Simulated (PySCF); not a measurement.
**Excited-state calculation of C₆H₉F**

C₆H₉F, computed with TDDFT X3LYP/def2-SVPD, vertical, IEF-PCM acetonitrile (non-equilibrium linear response), core orbitals frozen in the response (PySCF 2.14.0).

The geometry comes from this level: GFN2-xTB. It belongs to a series of runs on one base structure; here: solvent acetonitrile; X3LYP/def2-SVPD; 12 states.

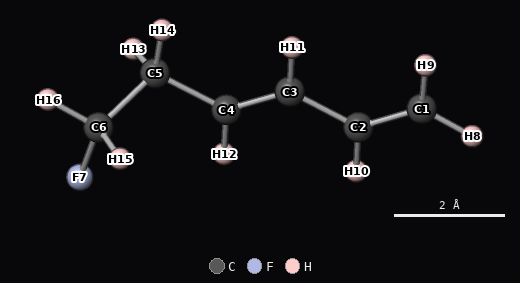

Figure 1. The structure as given in the input (ball-and-stick view, seen at a tilt; atoms are numbered from 1 in the order of the input).

The input
```
{"job": {"kind": "uv", "xc": "X3LYP", "basis": "def2-SVPD", "solvent": "acetonitrile", "nstates": 12, "ntriplets": 5, "tda": false}, "charge": 0, "multiplicity": 1}
C      2.488314     1.392267     1.740766
C      1.937706     0.752986     0.713892
C      0.511136     0.634654     0.514775
C     -0.041178     0.002580    -0.518897
C     -1.513533    -0.124429    -0.745493
C     -1.951596    -1.587208    -0.801486
F     -1.424047    -2.208983    -1.907061
H      3.555134     1.466647     1.861891
H      1.885748     1.865624     2.498996
H      2.562877     0.285164    -0.035725
H     -0.117447     1.105945     1.260545
H      0.583908    -0.473651    -1.262634
H     -1.776908     0.345239    -1.697934
H     -2.069585     0.368180     0.053661
H     -1.597699    -2.144634     0.072098
H     -3.040428    -1.671438    -0.886420
```

The first line tells a small driver script what to run in PySCF; the rest is the geometry in Å.

Launch command:
```bash
OMP_NUM_THREADS=1 python <driver script> task.json out
```

What the program printed
```
coarse grid: 13184 points
cycle   1  E = -333.3698984261  dE =  6.611e-01  |g| = 5.116e-01  |ddm| = 7.407e+00
cycle   2  E = -333.3452122804  dE =  2.469e-02  |g| = 6.618e-01  |ddm| = 1.829e+00
cycle   3  E = -333.4268162680  dE = -8.160e-02  |g| = 8.692e-02  |ddm| = 7.554e-01
cycle   4  E = -333.4281410046  dE = -1.325e-03  |g| = 2.748e-02  |ddm| = 1.423e-01
cycle   5  E = -333.4283100223  dE = -1.690e-04  |g| = 6.237e-03  |ddm| = 5.169e-02
cycle   6  E = -333.4283166204  dE = -6.598e-06  |g| = 3.485e-03  |ddm| = 1.623e-02
cycle   7  E = -333.4283197679  dE = -3.148e-06  |g| = 3.258e-04  |ddm| = 5.674e-03
final grid: 127200 points
cycle   8  E = -333.4885477155  dE = -4.612e-05  |g| = 6.702e-03  |ddm| = 1.666e-01
cycle   9  E = -333.4885427515  dE =  4.964e-06  |g| = 8.705e-03  |ddm| = 2.310e-02
cycle  10  E = -333.4885579731  dE = -1.522e-05  |g| = 1.053e-03  |ddm| = 9.952e-03
cycle  11  E = -333.4885581887  dE = -2.156e-07  |g| = 1.024e-04  |ddm| = 1.384e-03
cycle  12  E = -333.4885581903  dE = -1.606e-09  |g| = 5.652e-05  |ddm| = 3.072e-04
cycle  13  E = -333.4885581911  dE = -7.292e-10  |g| = 1.981e-05  |ddm| = 1.221e-04
```

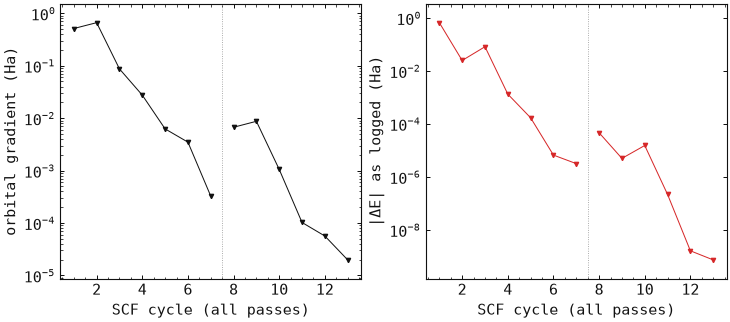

Figure 2. Convergence of the self-consistent field: orbital gradient and size of the energy change against the SCF cycle. The dotted line marks the change from a coarse to the final integration grid. The first 7 cycles use a coarse grid, the final grid takes over at cycle 8, and the field converges after 13 cycles in all.

```
converged SCF energy = -333.4885581911

Static polarisability (au): isotropic 111.635, principal 76.843 90.088 167.974

Singlet excitations
state   eV       nm        f      main configurations
  1   5.4566    227.2   0.93007   H->L 0.97
  2   6.3405    195.5   0.00489   H->L+1 0.77, H->L+3 0.18
  3   6.5246    190.0   0.00045   H->L+2 0.78, H->L+3 0.19
  4   6.6368    186.8   0.01951   H->L+3 0.57, H->L+1 0.16, H->L+2 0.16
  5   6.8175    181.9   0.01310   H->L+4 0.79, H-1->L 0.13
  6   7.0387    176.1   0.00245   H-2->L 0.79
  7   7.2709    170.5   0.00803   H->L+5 0.89
  8   7.4832    165.7   0.00978   H->L+6 0.70, H-1->L 0.11
  9   7.5305    164.6   0.02293   H->L+7 0.88
 10   7.6377    162.3   0.00316   H-3->L 0.36, H-1->L 0.24, H->L+6 0.17
 11   7.7078    160.9   0.00316   H-4->L 0.49, H-1->L 0.17, H-3->L 0.11
 12   7.8493    158.0   0.00218   H-4->L 0.31, H-5->L 0.28, H-3->L 0.17

Triplet excitations (Tamm-Dancoff, eV): 3.2504 5.2305 6.2779 6.4730 6.5765
```

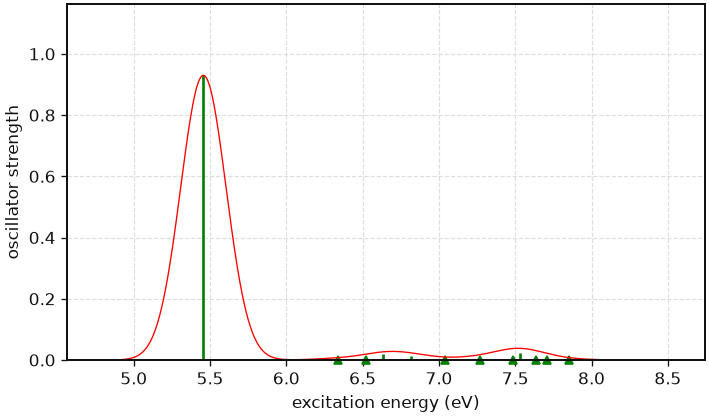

Figure 3. Computed excitations as sticks (degenerate states added up, dark ones marked on the axis), with a Gaussian envelope of 0.35 eV full width at half maximum, scaled to the tallest. Of the 12 states the lowest lies at 5.46 eV (f = 0.930); the strongest line is at 5.46 eV, or 227 nm (f = 0.930).

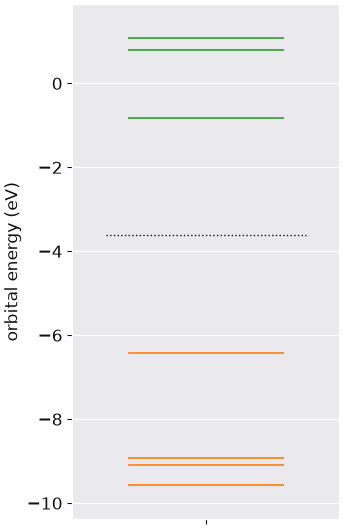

Figure 4. Orbital energies near the frontier; the dotted line parts filled from empty levels, and levels within 0.02 eV of each other stand side by side. Highest filled −6.42 eV, lowest empty −0.81 eV, 5.61 eV apart.

Results in brief

| quantity | value |
| --- | --- |
| outcome | converged |
| total energy | −333.488558 hartree |
| HOMO | −6.42 eV |
| LUMO | −0.81 eV |
| dipole moment | 2.15 D |
| mean polarisability | 111.63 a.u. |
| lowest singlet excitation | 5.46 eV |
| hardware | 1 CPU thread, shared host |
| wall time | 22 s |
| peak memory | 0.95 GiB |

Settings chosen away from the usual ones: solvent acetonitrile; X3LYP/def2-SVPD; 12 states.

Hardware: one thread of AMD EPYC 9R45. The machine was shared with other jobs.
